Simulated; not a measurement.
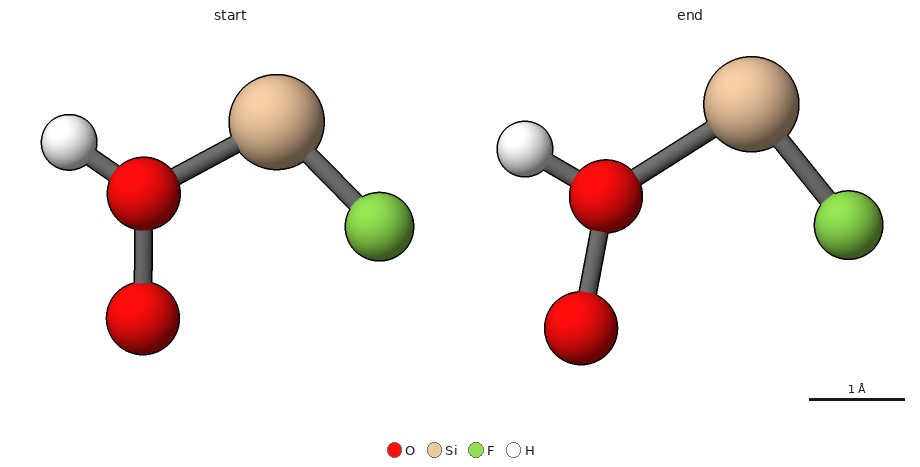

The structure of SiHO$_{2}$F before (left) and after (right) a relaxation, at one scale.

The picture is a ball-and-stick view, seen face on.

Computed with RKS PBE-D4/def2-SVP.

Input
```yaml
crystal:
  periodic: [false, false, false]
  atoms:
    - {symbol: O, position_ang: [0.505533, 1.930362, -0.831685]}
    - {symbol: Si, position_ang: [-0.375486, -0.277836, -0.054745]}
    - {symbol: O, position_ang: [0.691789, 0.924014, 0.001965]}
    - {symbol: F, position_ang: [-1.671436, 0.386976, -0.633650]}
    - {symbol: H, position_ang: [1.560262, 0.686307, 0.339895]}
basis:
  gaussian: {orbitals: def2-SVP}
hamiltonian: {xc: pbe, dispersion: d4}
relax: {f_tol: 0.03, max_steps: 250}
```

Run as
```bash
dft run in.yaml --threads 2 --pin off --events-out ev --progress --plain --max-ram 4352MiB
```

What changed between the two?

The largest moves after the best rigid fit, 0.27 Å, are those of O1 and Si2. By element the largest moves are Si 0.27 Å, O 0.27 Å, F 0.12 Å, H 0.09 Å. Near-neighbour distances that change, for instance: Si2–O3 1.608 → 1.812 Å, O1–O3 1.320 → 1.414 Å, Si2–F4 1.567 → 1.635 Å, O3–H5 0.962 → 0.988 Å. Among the angles between lasting bonds that change: O1–O3–Si2 117.0° → 133.0°, O1–O3–H5 122.5° → 109.7°, O3–Si2–F4 104.2° → 96.4°. After 8 accepted moves (9 points after the start) the energy has fallen by 23.6 kcal/mol. The largest force component goes from 5.5 to 0.0086 eV/Å. The line search rejected the trial step at point 5 of the run, counted from 0.

Timing: the run behind this (5 atoms in its input) took 14 s of wall time on 2 threads of Intel Xeon Platinum 8259CL. The host was shared with other jobs. The program was a development build.
